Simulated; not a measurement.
# Band structure of F-SiSi-F chair monolayer in an electric field

F-SiSi-F chair monolayer, with a = 3.937 Å in the plane. Computed with PBE (a plane-wave cutoff of 420 eV and 18 × 18 × 1 k-points). The field stands at right angles to the layer. Each panel has its zero at its own valence-band top.

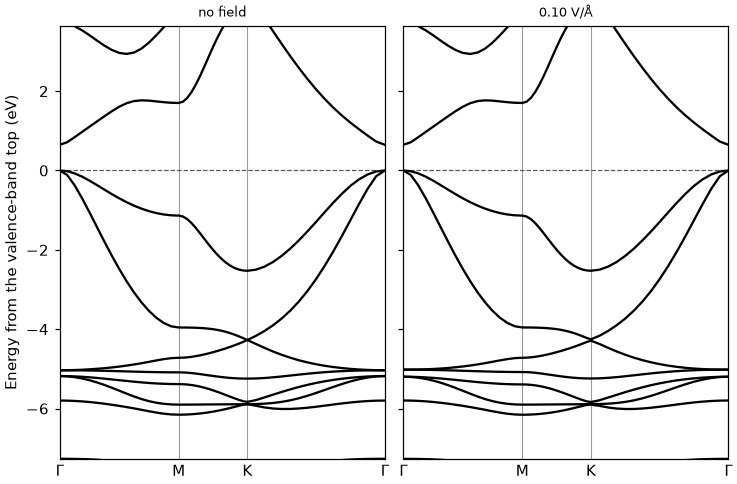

| field | gap on the path (eV) | smallest vertical gap (eV) | valence top | conduction bottom |
| --- | --- | --- | --- | --- |
| no field | 0.65 | 0.65 | Γ | Γ |
| 0.10 V/Å | 0.65 | 0.65 | Γ | Γ |

The gap on this path changes by less than 0.01 eV. PBE as a rule gives too small a gap, so the measured one is probably larger.

What the underlying runs cost (PBE-D3(BJ), SiF, 4 atoms, k-mesh 18×18×1, cutoff 420 eV), all on 2 threads of Intel Xeon Platinum 8375C at 2.90GHz (Ice Lake), shared host:

| run | wall time |
| --- | --- |
| SCF, bands and DOS | 12 s |
| SCF and bands | 12 s |
